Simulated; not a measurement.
**Geometry relaxation, with input and output: NO (charge +2)**

System: NO (nitrosyl), charge +2, multiplicity 2.
Method: MP2/cc-pVTZ, UHF.

The geometry was optimised with MP2/cc-pVTZ. Figures and captions count atoms from 1; the log counts them from 0 in places.

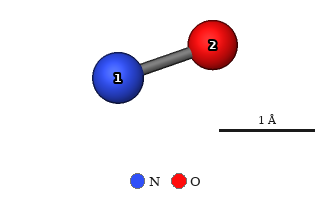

Fig. 1: The input geometry (ball-and-stick view, seen at an oblique angle; atoms are numbered from 1 in the order of the input).

### Input
```yaml
crystal:
  periodic: [false, false, false]
  atoms:
    - {symbol: N, position_ang: [0.000000, 0.000000, -0.009493]}
    - {symbol: O, position_ang: [-0.000000, -0.000000, 1.072713]}
basis:
  gaussian:
    orbitals: cc-pVTZ
total_charge: 2
magnetization:
  spin_polarized: true
  initial_magnetization: 1
correlation:
  method: mp2
relax: {}
```

Hardware: 1 thread of Arm Neoverse V1, 24 GiB of memory available, shared host.

Launch command:
```bash
dft run in.yaml --threads 1 --pin off --max-ram 3480MiB --events-out events.jsonl --progress --plain --runs-dir runs
```

### What the program printed
```
The last accepted step is kept in runs//last_step.txt (removed where the run ends without a failure and the disk answers)
Functional definition: HF
  name "HF"
  exchange = exact_x
  correlation = 0
these checks for a lower state are left out or cut short: cluster_reference
442 factors; integrals over basis functions are off by at most 3.0e-4 eV
mean field evaluation 1: about -3471.6834 eV, gradient 5.1e1 eV
mean field evaluation 2: about -3471.6845 eV, gradient 5.1e1 eV
mean field evaluation 4: about -3479.9318 eV, gradient 4.2e0 eV
mean field evaluation 8: about -3480.2576 eV, gradient 2.0e0 eV
mean field evaluation 16: about -3481.3642 eV, gradient 5.0e-3 eV
mean field evaluation 32: about -3479.8648 eV, gradient 1.7e0 eV
mean field evaluation 64: about -3479.7803 eV, gradient 1.5e0 eV
mean field -3481.36421964 eV, -127.9377753185 hartree, gradient 4.9e-6 eV, S^2 1.532430; 5 other end points of the search recorded, 0 dependent functions left out
2 core orbitals not correlated: weight in the atoms' cores, before any rotation towards them, 1.000 or more for the frozen orbitals, at most 0.000 for the correlated occupied ones
reference -3481.36421964 eV, -127.9377753185 hartree; 5, 4 occupied and 53, 54 virtual orbitals, 442 factors
second order -7.69846754 eV of doubles, -0.00000000 eV of singles
the calculation of the forces begins
relax step   1: F+E_penalty+E_count = -3489.06268719 eV  Δ(F+E_penalty+E_count) = +0.000e0 eV  max|allowed force component| = 9.471e0 eV/Å  Δτ_max = 0.0000 Å  (269 SCF iters, accepted)
these checks for a lower state are left out or cut short: starts, cluster_reference, orbital_swaps, neighbouring_geometries, increment
442 factors; integrals over basis functions are off by at most 3.0e-4 eV
mean field -3481.01996037 eV, -127.9251240234 hartree, gradient 8.3e-7 eV, S^2 1.152127; 0 other end points of the search recorded, 0 dependent functions left out
2 core orbitals not correlated: weight in the atoms' cores, before any rotation towards them, 1.000 or more for the frozen orbitals, at most 0.000 for the correlated occupied ones
reference -3481.01996037 eV, -127.9251240234 hartree; 5, 4 occupied and 53, 54 virtual orbitals, 442 factors
second order -8.46155277 eV of doubles, -0.00000000 eV of singles
the calculation of the forces begins
relax step   2: F+E_penalty+E_count = -3489.48151313 eV  Δ(F+E_penalty+E_count) = -4.188e-1 eV  max|allowed force component| = 1.608e-1 eV/Å  Δτ_max = 0.0348 Å  (43 SCF iters, accepted)
these checks for a lower state are left out or cut short: starts, cluster_reference, orbital_swaps, neighbouring_geometries, increment
442 factors; integrals over basis functions are off by at most 3.0e-4 eV
mean field evaluation 96: about -3481.0299 eV, gradient 1.1e-6 eV
mean field -3481.02989261 eV, -127.9254890266 hartree, gradient 1.1e-6 eV, S^2 1.157625; 0 other end points of the search recorded, 0 dependent functions left out
2 core orbitals not correlated: weight in the atoms' cores, before any rotation towards them, 1.000 or more for the frozen orbitals, at most 0.000 for the correlated occupied ones
reference -3481.02989261 eV, -127.9254890266 hartree; 5, 4 occupied and 53, 54 virtual orbitals, 442 factors
second order -8.45163377 eV of doubles, -0.00000000 eV of singles
the calculation of the forces begins
relax step   3: F+E_penalty+E_count = -3489.48152638 eV  Δ(F+E_penalty+E_count) = -1.324e-5 eV  max|allowed force component| = 1.360e-1 eV/Å  Δτ_max = 0.0005 Å  (34 SCF iters, accepted)
these checks for a lower state are left out or cut short: starts, cluster_reference, orbital_swaps, neighbouring_geometries, increment
442 factors; integrals over basis functions are off by at most 3.0e-4 eV
mean field -3481.02536076 eV, -127.9253224842 hartree, gradient 1.1e-6 eV, S^2 1.155099; 0 other end points of the search recorded, 0 dependent functions left out
2 core orbitals not correlated: weight in the atoms' cores, before any rotation towards them, 1.000 or more for the frozen orbitals, at most 0.000 for the correlated occupied ones
reference -3481.02536076 eV, -127.9253224842 hartree; 5, 4 occupied and 53, 54 virtual orbitals, 442 factors
second order -8.45619959 eV of doubles, -0.00000000 eV of singles
the calculation of the forces begins
relax step   4: F+E_penalty+E_count = -3489.48156035 eV  Δ(F+E_penalty+E_count) = -3.397e-5 eV  max|allowed force component| = 5.996e-4 eV/Å  Δτ_max = 0.0002 Å  (35 SCF iters, accepted)
these checks for a lower state are left out or cut short: cluster_reference
442 factors; integrals over basis functions are off by at most 3.0e-4 eV
mean field evaluation 128: about -3478.8608 eV, gradient 1.3e0 eV
```

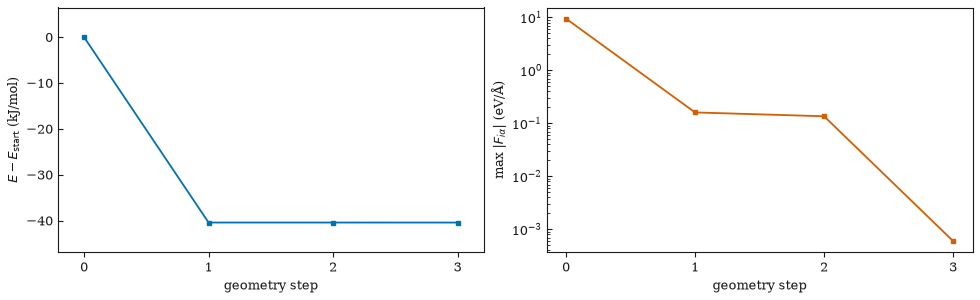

Fig. 2: Progress of the relaxation, step by step (the first geometry is step 0 here and step 1 in the log).

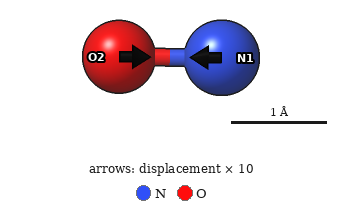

Fig. 3: The starting structure with the displacements as black arrows, magnified 10 times (ball-and-stick view, seen at a tilt). The two geometries are laid on each other by the best rigid fit. The largest moves after the best rigid fit, 0.034 Å, are those of N1 and O2. By element the largest moves are N 0.034 Å, O 0.034 Å. Distances before and after: N1–O2 1.082 → 1.013 Å. Over 3 geometry steps the energy falls by 40.4 kJ/mol. Largest force component: 9.5 eV/Å at the start, 0.0006 eV/Å at the end. (Atoms are counted from 1 in the order of the input.)

```
mean field -3481.02536076 eV, -127.9253224842 hartree, gradient 1.1e-6 eV, S^2 1.155099; 1 other end points of the search recorded, 0 dependent functions left out
2 core orbitals not correlated: weight in the atoms' cores, before any rotation towards them, 1.000 or more for the frozen orbitals, at most 0.000 for the correlated occupied ones
reference -3481.02536076 eV, -127.9253224842 hartree; 5, 4 occupied and 53, 54 virtual orbitals, 442 factors
second order -8.45619959 eV of doubles, -0.00000000 eV of singles
the calculation of the forces begins
Total energy: -3489.48156035 eV, -128.2360820871 hartree
Atom 0 at    -0.000000    -0.000000     0.025000 Å, force     0.000000    -0.000000     0.000600 eV/Å
Atom 1 at     0.000000     0.000000     1.038220 Å, force    -0.000000     0.000000    -0.000600 eV/Å
Dipole moment:    -0.000000    -0.000000    -0.520069 e Å
Checks for a lower state left out: cluster_reference
```

### Trajectory as extended XYZ (Å, eV, eV/Å), 4 frames, from step=1 to step=4
```
2
Properties=species:S:1:pos:R:3:forces:R:3 step=1 energy=-3489.06269
N     0.0000    0.0000   -0.0095    0.0000   0.0000   9.4705
O     0.0000    0.0000    1.0727    0.0000   0.0000  -9.4705
2
Properties=species:S:1:pos:R:3:forces:R:3 step=2 energy=-3489.48151
N     0.0000    0.0000    0.0253    0.0000   0.0000  -0.1608
O     0.0000    0.0000    1.0379    0.0000   0.0000   0.1608
2
Properties=species:S:1:pos:R:3:forces:R:3 step=3 energy=-3489.48153
N     0.0000    0.0000    0.0248    0.0000   0.0000   0.1360
O     0.0000    0.0000    1.0385    0.0000   0.0000  -0.1360
2
Properties=species:S:1:pos:R:3:forces:R:3 step=4 energy=-3489.48156
N     0.0000    0.0000    0.0250    0.0000   0.0000   0.0006
O     0.0000    0.0000    1.0382    0.0000   0.0000  -0.0006
```

### Summary

```tsv
quantity	value
outcome	converged
total energy	−128.236082 hartree
SCF energy	−127.925322 hartree
MP2 energy	−128.236082 hartree
correlation energy	−0.310760 hartree
basis functions	60
largest force	0.001 eV/Å
⟨S²⟩	1.155
SCF solution under orbital rotations	stable
wall time	3.9 s
peak memory	0.11 GiB
```

⟨S²⟩ is 1.16 against 0.75 for a pure state: the solution is spin-contaminated.
